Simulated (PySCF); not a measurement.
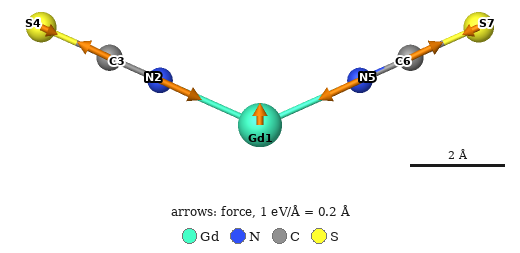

Starting geometry of GdC2N2S2 (charge +1) with the computed forces as orange arrows. Style: ball-and-stick. Shown face on.

These are results of RKS PBE0, Gd lcecp-1-SVP with ECP53, N def2-SVP, C def2-SVP, S def2-SVP; non-relativistic Hamiltonian with scalar-relativistic core potentials; density fitting in PySCF, not measurements. Settings: symmetry kept (C2v).

Is this structure relaxed? If not, where do the atoms go?

It isn't relaxed: the largest force vector, on N atoms, is 4.95 eV/Å. The final displacements have little in common with the starting forces (cosine between the two patterns 0.12). Over 16 geometry steps the energy falls by 1.146 eV. Largest force component: 4.5 eV/Å at the start, 0.0074 eV/Å at the end. The largest moves after the best rigid fit, 1.01 Å, are those of S4 and S7. Largest moves by element: S 1.01 Å, C 0.61 Å, N 0.50 Å, Gd 0.50 Å. Among the contacts that change: Gd1–N2 2.355 → 2.098 Å, Gd1–C3 3.545 → 3.313 Å, C3–S4 1.610 → 1.555 Å, N2–C3 1.190 → 1.221 Å. Among the angles between lasting bonds that change: N2–Gd1–N5 131.8° → 110.1°, Gd1–N5–C6 180.0° → 173.0°.

Time and hardware: the PySCF run behind this (7 atoms in its input) took 86 s of wall time on 2 threads of Intel Xeon 6975P-C (Granite Rapids). The host was shared, so the time is rough.
